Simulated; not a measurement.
```sh
dft run in.yaml --threads 2 --pin off --events-out ev --progress --plain --max-ram 4352MiB
```

```yaml
crystal:
  periodic: [false, false, false]
  atoms:
    - {symbol: C, position_ang: [-1.586415, 0.526422, 0.355924]}
    - {symbol: C, position_ang: [0.891771, 0.153504, -0.406858]}
    - {symbol: O, position_ang: [-0.512495, 0.135904, 0.130696]}
    - {symbol: H, position_ang: [1.196498, -0.861559, -0.054764]}
basis:
  gaussian: {orbitals: def2-TZVPP}
total_charge: 1
hamiltonian: {xc: {name: B3LYP}, dispersion: d4}
```

Work out the structure from the coordinates.

Formula C₂HO⁺. This geometry has Cs symmetry. All atoms lie on one plane. Coordination: 1 C bent; 1 O bent.

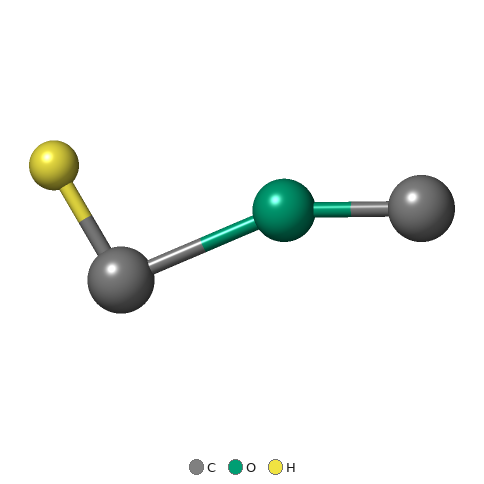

Cost: the B3LYP-D4/def2-TZVPP run behind this (4 atoms in its input) needed 1.8 s (wall time) on 2 threads of Arm Neoverse V1. The host was shared, so the time is rough. The program was a development build.
